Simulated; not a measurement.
## LaS: single-point calculation

The run: single-point calculation of LaS (Fm-3m, 2 atoms in the cell). Method and program: DFT, PBEsol, plane waves, PAW, spin-orbit coupling.

The structure was built on a prototype by a generator; it need not be a known phase. Figures and captions count atoms from 1; the log counts them from 0 in places.

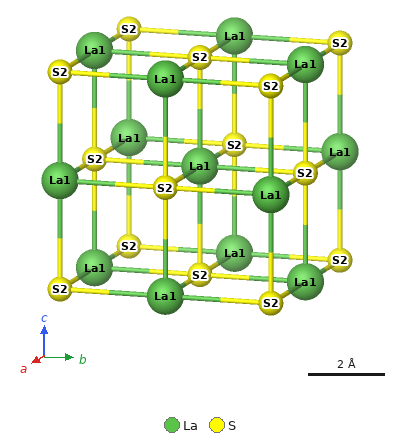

**Figure 1.** The structure (ball-and-stick view of the cell 4 times as large as that of the calculation, set on its symmetry axes, seen slightly off an axis; atoms are numbered from 1 in the order of the input).

**The input**
```yaml
crystal:
  lattice:
    - [0.0, 2.9210009391, 2.9210009391]
    - [2.9210009391, 0.0, 2.9210009391]
    - [2.9210009391, 2.9210009391, 0.0]
  atoms:
    - { symbol: La, position: [0.5, 0.5, 0.5] }
    - { symbol: S, position: [0.0, 0.0, 0.0] }
basis:
  ecutwfc: "33.1 Ry"
  ecutrho_ratio: 4
kpoints:
  mp_grid: { grid: [8, 8, 8] }
hamiltonian:
  xc: pbesol
scf:
  occupations: { method: gaussian, width: 0.05 }
  convergence: { dr2_threshold: 1.0e-06 }
output:
  forces: true
  stress: true
magnetization:
  noncollinear: true
  spin_orbit: true
```

Hardware: 4 threads of AMD EPYC (Zen 3), 64 GiB of memory available, shared host.

Command:
```bash
dft run input.yaml --threads 4 --pin off --max-ram 9216MiB --backend cpu --events-out ev --progress --plain --runs-dir out
```

**The program's output**
```
Warning: scf.convergence.dr2_threshold = 1e-6 eV is looser than this run's default, which is 1e-7 eV or tighter. The error in the forces grows as the threshold's square root, so leave the key out unless less accurate forces are enough
Warning: output.stress: scf.convergence.dr2_threshold = 1e-6 eV is looser than the 2e-10 eV advised for a printed stress (1e-10 eV for each atom of the cell: 2). What an SCF threshold leaves in a stress goes as its square root, and in the free energy as the threshold itself, and one threshold admits the most on a small cell: of the crystals measured, under no hybrid functional and no lock of the moments, on runs that ended without the residual-converged pass, on stresses that held no estimate of that error, the worst erred by over 100 MPa in a component at 1e-7 eV an atom and by under 5 at 1e-10. Set scf.convergence.dr2_threshold to 2e-10 eV or tighter. The threshold is an SCF's pass mark: one that does not reach it within its budget of iterations ends unconverged, or closes short of it on a stop that the run arms, and scf.convergence.dr2_threshold's page says what that costs each kind of run
Engine: dft, x86_64-unknown-linux-gnu
Pseudopotentials: kind: paw_fr
Pseudopotential: La, paw_fr, valence charge 11, recommended cutoff 420 eV (normal), La.paw#standard-fr
Pseudopotential: S, paw_fr, valence charge 6, recommended cutoff 420 eV (normal), S.paw#standard-fr
Functional definition: PBEsol
  exchange = pbesol_x
  correlation = pbesol_c
non-collinear run that drives no moment, with spin-orbit: no starting moment large enough to seed its density (crystal.atoms[].spin), no starting occupations that ask for one, no magnetisation constraint and no magnetic field, so the semilocal B_xc is pinned to zero
Crystal: 2 atoms, lattice volume = 49.845 Å³
Basis set: ecut = 450.3484423711014 eV, 1067 PW (Γ), exchange–correlation on 60×60×60 points (8 copies of the dense FFT grid, shifted against one another)
Bands: 26, of which v1, the nominal top of the filled ones, is band 17 counted from 1 (16 counted from 0)
Symmetry: 48 space group operations + 48 with time reversal
Magnetic group: BNS 225.117 (UNI 1619), of the structure as read, at distance tolerance 3.7e-5 Å
k-points: 29 of 512
Projection manifold: j_resolved (fully-relativistic pseudo-atomic orbitals)
Non-local potential: La, projectors of the file, l = 0: 3, l = 1: 4, l = 2: 4, l = 3: 6
Non-local potential: S, projectors of the file, l = 0: 2, l = 1: 4, l = 2: 4
PAW form: soft (Blöchl's): semilocal exchange-correlation on the pseudo side does not see the compensation charge
PAW frozen core: La, regenerated for the run's functional, and the local potential with it (the file was generated under x = pbe(κ = 0.804, μ = 0.2195149727645171), c = pbe(β = 0.06672455060314922))
PAW frozen core: S, regenerated for the run's functional, and the local potential with it (the file was generated under x = pbe(κ = 0.804, μ = 0.2195149727645171), c = pbe(β = 0.06672455060314922))
PAW one-centre angular grid: La, 590 points (default); XC on 64 Gauss nodes
PAW one-centre angular grid: S, 110 points (default); XC on 64 Gauss nodes
Initial density: superposition of atomic densities (chi_scale 0.1, normalization cell, long waves kept (reshape's long-wave potential 0.00 eV rms))
Initial wavefunctions: pseudopotential atomic-orbital guess
Functional: x = pbesol(κ = 0.804, μ = 0.12345679012345678), c = pbesol(β = 0.046)
SCF iter   1: F=—  HF=-7056.018951 eV  |F-HF|=—  |Δ(HF+E_count)|=         —  Δρ=2.65e-2  dr2=5.73e-1  dr2_m=0.00e0 (ungated)  ethr=3.10e-3  |M|=0.00e0 ∫|m|=0.00e0 μB  |m|>n=0.0e0 m-floor=0.0e0 τ_xc=0.0e0  β_m=0.30  ⟨swp⟩=4.9  Hψ=2044  notcnv=0
preconditioner: auto → Kerker (q_TF=auto, 2.280 Å⁻¹)  [metal: Δε(μ)=0.022 eV  Ē_g=11.237 eV  σ=0.050 eV  W_gap=0.23  n_scr=14 (ndim 8)  ℏωp=20.4 eV  f_vac=0.000  D(μ)=2.21/eV (n_scr^D=14)]
spin=Noncollinear: Kerker preconditioning applied to the charge; magnetization (m_x, m_y, m_z) channels mix plain (no charge-response kernel on spin).
SCF iter   2: F=—  HF=-7055.919657 eV  |F-HF|=—  |Δ(HF+E_count)|=   9.93e-2  Δρ=1.71e-2  dr2=2.15e-1  dr2_m=0.00e0 (ungated)  ethr=3.10e-3  |M|=0.00e0 ∫|m|=0.00e0 μB  |m|>n=0.0e0 m-floor=0.0e0 τ_xc=0.0e0  β_m=0.53  ⟨swp⟩=2.9  Hψ=641  notcnv=0  defer=90
SCF iter   3: F=—  HF=-7055.864150 eV  |F-HF|=—  |Δ(HF+E_count)|=   5.55e-2  Δρ=4.92e-3  dr2=1.32e-2  dr2_m=0.00e0 (ungated)  ethr=1.26e-3  |M|=0.00e0 ∫|m|=0.00e0 μB  |m|>n=0.0e0 m-floor=0.0e0 τ_xc=0.0e0  β_m=0.73  ⟨swp⟩=3.5  Hψ=653  notcnv=0  defer=92
SCF iter   4: F=—  HF=-7055.861500 eV  |F-HF|=—  |Δ(HF+E_count)|=   2.65e-3  Δρ=1.27e-3  dr2=1.19e-3  dr2_m=0.00e0 (ungated)  ethr=7.75e-5  |M|=0.00e0 ∫|m|=0.00e0 μB  |m|>n=0.0e0 m-floor=0.0e0 τ_xc=0.0e0  β_m=0.86  ⟨swp⟩=3.3  Hψ=680  notcnv=0  defer=92
SCF iter   5: F=—  HF=-7055.861351 eV  |F-HF|=—  |Δ(HF+E_count)|=   1.48e-4  Δρ=2.26e-4  dr2=2.26e-5  dr2_m=0.00e0 (ungated)  ethr=7.02e-6  |M|=0.00e0 ∫|m|=0.00e0 μB  |m|>n=0.0e0 m-floor=0.0e0 τ_xc=0.0e0  β_m=0.93  ⟨swp⟩=2.1  Hψ=547  notcnv=0  defer=90
SCF iter   6: F=—  HF=-7055.861357 eV  |F-HF|=—  |Δ(HF+E_count)|=   5.62e-6  Δρ=6.16e-5  dr2=1.83e-6  dr2_m=0.00e0 (ungated)  ethr=1.33e-7  |M|=0.00e0 ∫|m|=0.00e0 μB  |m|>n=0.0e0 m-floor=0.0e0 τ_xc=0.0e0  β_m=0.97  ⟨swp⟩=2.4  Hψ=595  notcnv=0  defer=90
SCF iter   7: F=-7055.861357 eV  HF=-7055.861357 eV  |F-HF|=8.03e-10  |Δ(HF+E_count)|=   2.50e-8  Δρ=6.72e-6  dr2=1.91e-8  dr2_m=0.00e0 (ungated)  ethr=5.88e-9  |M|=0.00e0 ∫|m|=0.00e0 μB  |m|>n=0.0e0 m-floor=0.0e0 τ_xc=0.0e0  ⟨swp⟩=12.6  Hψ=2335  notcnv=0
SCF 1 converged in 7 iterations: F = -7055.861357 eV  dr2 = 1.91e-8
  greatest PAW one-centre occupation: 0.971 electrons in one spin orbital (limit 2), on the La atom at site 0 (counted from 0), in its partial waves of l = 0
SCF converged after 7 iterations
Magnetization: |M| = 0.0000 μB,  M = (+0.0000, +0.0000, +0.0000) μB
Absolute magnetization: 0.0000 μB (∫|m|)
  site 0: m = (+0.0000, +0.0000, +0.0000) μB, |m| = 0.0000 μB  (R = 1.20 Å)
  site 1: m = (+0.0000, +0.0000, +0.0000) μB, |m| = 0.0000 μB  (R = 1.20 Å)
Free energy (F): -7055.861357 eV
Harris-Foulkes:  -7055.861357 eV  (|F-HF|=8.03e-10)
Internal energy: -7055.858558 eV  (E = F + TS)
E sigma→0 (E₀):  -7055.859958 eV
Entropy (-TS):   -0.002798 eV (-1.399 meV/atom)
Fermi energy:    11.674447 eV
--- Per-component energies (eV) ---
  E_band       = -21.525617
  E_kinetic    = 300.830571
  E_local      = -387.641794  (includes V_loc(G=0)·N_el)
  E_nonlocal   = 126.330043
  E_hartree    = 123.264743
  E_xc         = -235.688355
  E_vxc        = -236.268322  (∫ρ·V_xc dr)
  E_paw        = -5918.781030  (= ΣΔE_a)
  E_vpaw       = -71.307326  (= ΣTr[D̂ρ^β])
  E_aug_tail   = 0.000002  (compensation charges beyond the density's cutoff)
  E_ewald      = -1064.405191
  E_core_change = 0.232452  (= ΣΔE_core)
  E_smearing   = -0.002798  (= −TS)
  E_closure    = 0.000000  (closes the sum)
  Σ components = -7055.861357   (vs F -7055.861357, Δ=0.00e0)
--- Forces (eV/Å), atoms counted from 1 ---
  atom   1  La    -0.00000000     0.00000000    -0.00000000
  atom   2  S      0.00000000    -0.00000000    -0.00000000
  max |Σ_I F_I| component: 3.53e-30 eV/Å
--- Stress (GPa, compression-positive) ---
       -1.595951      -0.000000      -0.000000
       -0.000000      -1.595951       0.000000
        0.000000      -0.000000      -1.595951
  P = ⅓ Tr σ = -1.5960 GPa (-15.960 kbar)
```

**Key numbers**

| quantity | value |
| --- | --- |
| outcome | converged |
| space group (tolerance 0.01 Å) | Fm-3m (225) |
| electrons treated | 17 |
| free energy | −7055.8614 eV |
| Fermi energy | 11.674 eV |
| net moment of the cell | 0.00 μB |
| integrated absolute moment | 0.00 μB |
| pressure | −1.60 GPa |
| largest force (length of the vector) | under 0.001 eV/Å |
| wall time | 2.5 s (CPU time 7.5 s) |
| peak memory | 0.58 GiB |

Settings chosen away from the usual ones: scf.convergence.dr2_threshold = 1e-06, basis.ecutwfc = "33.1 Ry". Warnings of the run: the SCF threshold is loose for the printed forces; the SCF threshold is looser than advised for the printed stress.
